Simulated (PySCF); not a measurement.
```tsv
atom	x (Å)	y (Å)	z (Å)
C	2.3289	0.6216	-0.2318
C	1.1700	-0.0302	0.5100
C	0.1614	-0.6596	-0.4322
O	0.3850	-0.8363	-1.6062
C	-1.1441	-1.0103	0.1972
Si	-2.3649	0.4402	-0.0791
H	3.0679	1.0027	0.4690
H	2.8039	-0.1025	-0.8886
H	1.9676	1.4443	-0.8438
H	0.6532	0.6954	1.1421
H	1.5436	-0.8258	1.1617
H	-1.0312	-1.2082	1.2613
H	-1.5568	-1.8927	-0.2903
H	-1.8602	1.6150	0.6385
H	-2.4794	0.7205	-1.5055
H	-3.6526	0.0346	0.4863
```

Geometry: GFN2-xTB.

Computed with PBE0/pcSseg-1, SCF density, gas phase, non-relativistic (PySCF 2.14.0).

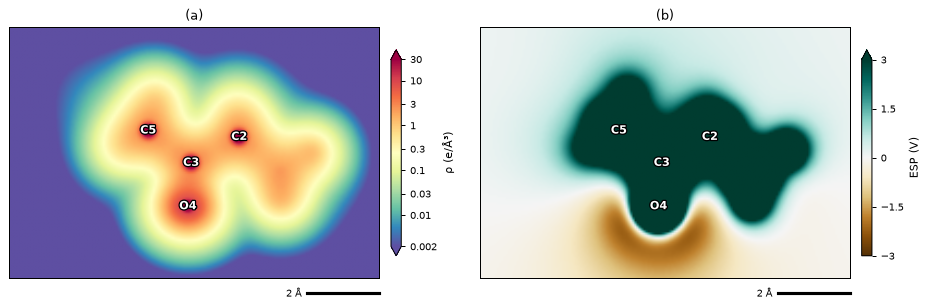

C$_{4}$H$_{10}$OSi. (a) electron density; (b) electrostatic potential on the plane of atoms C2, C3 and C5.

What does the map show?

Answer. The section cuts through C and O sites. C–O (1.21 Å): ρ at the midpoint is about 3.3 e/Å³. C–C (1.49 Å): ρ at the midpoint is about 1.8 e/Å³. Outside the dense part of the molecule the potential is most negative (−2.2 V) near O4.

Timing: the PBE0/pcSseg-1 NMR shielding run behind this (16 atoms in its input) took 16 s (wall time) on one thread of Intel Xeon 6975P-C, with a peak memory of 0.73 GiB. The host was shared, so the time is rough.
